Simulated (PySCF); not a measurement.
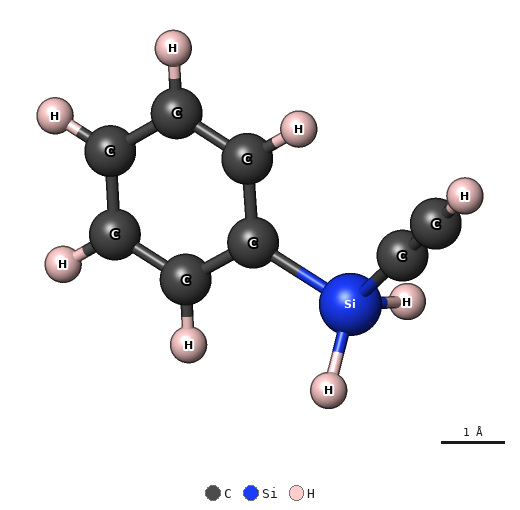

Figure 1. The structure as given in the input (ball-and-stick view, seen at a tilt).

**NMR shielding calculation, with input and output: C8H8Si**

- system: C8H8Si
- method: GIAO revPBE/6-311G** NMR shielding, non-relativistic, IEF-PCM chloroform (PySCF 2.14.0)

The geometry comes from this level: GFN2-xTB. It belongs to a series of runs on one base structure; here: solvent chloroform; revPBE/6-311G**; aux def2-qzvpp-jkfit. Figures and captions count atoms from 1; the log counts them from 0 in places.

Input file:
```
{"job": {"kind": "nmr", "xc": "revPBE", "basis": "6-311G**", "solvent": "chloroform", "pop": false, "scf": {"aux": "def2-qzvpp-jkfit"}}, "charge": 0, "multiplicity": 1}
C      3.863514     0.359368     0.492881
C      2.928429    -0.305125     0.133534
Si     1.480615    -1.321976    -0.409486
C     -0.089685    -0.392698     0.082061
C     -0.100476     0.993565     0.206595
C     -1.259402     1.672939     0.536297
C     -2.435885     0.973950     0.747962
C     -2.443396    -0.405950     0.633148
C     -1.280423    -1.077955     0.304005
H      4.683208     0.938777     0.809859
H      1.543396    -1.482641    -1.869674
H      1.531445    -2.622440     0.270671
H      0.815888     1.544665     0.046404
H     -1.246074     2.749700     0.630604
H     -3.343925     1.500868     1.003683
H     -3.357845    -0.956988     0.802499
H     -1.296382    -2.156029     0.218508
```

The first line tells a small driver script what to run in PySCF; the rest is the geometry in Å.

Run on 1 CPU thread, shared host.

Launch command:
```bash
OMP_NUM_THREADS=1 python <driver script> task.json out
```

What the program printed:
```
final grid: 144568 points
cycle   1  E = -598.9192416103  dE =  1.076e+00  |g| = 6.321e-01  |ddm| = 3.850e+00
cycle   2  E = -598.8246586345  dE =  9.458e-02  |g| = 8.609e-01  |ddm| = 1.301e+00
cycle   3  E = -599.0240026216  dE = -1.993e-01  |g| = 1.318e-01  |ddm| = 8.667e-01
cycle   4  E = -599.0248929170  dE = -8.903e-04  |g| = 1.172e-01  |ddm| = 1.507e-01
cycle   5  E = -599.0284484661  dE = -3.556e-03  |g| = 1.875e-02  |ddm| = 8.222e-02
cycle   6  E = -599.0285242349  dE = -7.577e-05  |g| = 8.066e-03  |ddm| = 1.864e-02
cycle   7  E = -599.0285411352  dE = -1.690e-05  |g| = 2.547e-03  |ddm| = 8.434e-03
cycle   8  E = -599.0285429581  dE = -1.823e-06  |g| = 5.407e-04  |ddm| = 2.515e-03
cycle   9  E = -599.0285430354  dE = -7.722e-08  |g| = 1.553e-04  |ddm| = 5.219e-04
cycle  10  E = -599.0285430394  dE = -4.092e-09  |g| = 8.119e-05  |ddm| = 1.707e-04
cycle  11  E = -599.0285430412  dE = -1.718e-09  |g| = 2.223e-05  |ddm| = 8.488e-05
cycle  12  E = -599.0285430413  dE = -1.166e-10  |g| = 9.905e-06  |ddm| = 2.458e-05
converged SCF energy = -599.0285430413

GIAO shielding tensors (ppm)
atom      isotropic    diamagn.    paramagn.     s11        s22        s33       span
  0 C       87.102     259.491    -172.390      3.351      7.446    250.508    247.157
  1 C      105.590     265.342    -159.751     11.976     19.301    285.494    273.518
  2 Si     409.613     880.170    -470.557    367.156    417.484    444.198     77.041
  3 C       57.218     261.092    -203.874    -35.987     22.955    184.686    220.673
  4 C       51.447     254.262    -202.815    -58.006     37.688    174.661    232.667
  5 C       58.321     253.010    -194.689    -47.773     47.201    175.535    223.308
  6 C       56.343     252.909    -196.566    -48.949     40.982    176.996    225.945
  7 C       58.665     252.058    -193.394    -46.888     47.407    175.476    222.364
  8 C       52.545     252.458    -199.914    -56.281     42.218    171.698    227.979
  9 H       29.865      31.824      -1.959     24.586     25.249     39.761     15.175
 10 H       26.755      29.188      -2.433     23.426     25.532     31.308      7.882
 11 H       26.867      29.144      -2.277     22.815     26.200     31.587      8.772
 12 H       23.860      34.574     -10.714     19.615     22.335     29.631     10.017
 13 H       24.297      31.159      -6.862     21.099     24.070     27.722      6.623
 14 H       24.341      29.448      -5.107     21.375     24.313     27.334      5.959
 15 H       24.376      29.674      -5.298     21.233     24.367     27.528      6.296
 16 H       24.257      31.921      -7.664     20.483     23.049     29.239      8.756
```

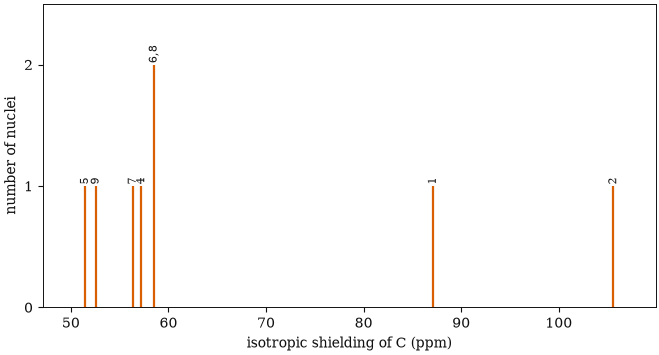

Figure 2. Isotropic shieldings of the carbon nuclei in this fixed geometry, labelled by atom number; shielding grows to the right, so chemical shift grows to the left. The least shielded is C5 (51.4 ppm), the most shielded C2 (105.6 ppm).

Summary:

```tsv
quantity	value
outcome	converged
total energy	−599.028543 hartree
HOMO	−6.30 eV
LUMO	−1.38 eV
dipole moment	0.95 D
isotropic shielding, C	51.4 to 105.6 ppm
isotropic shielding, Si	409.6 ppm
isotropic shielding, H	23.9 to 29.9 ppm
wall time	29 s
peak memory	0.91 GiB
```

Notes:

Settings chosen away from the usual ones: solvent chloroform; revPBE/6-311G**; aux def2-qzvpp-jkfit.

Hardware used: one thread of Arm Neoverse V1. The machine was shared with other jobs.
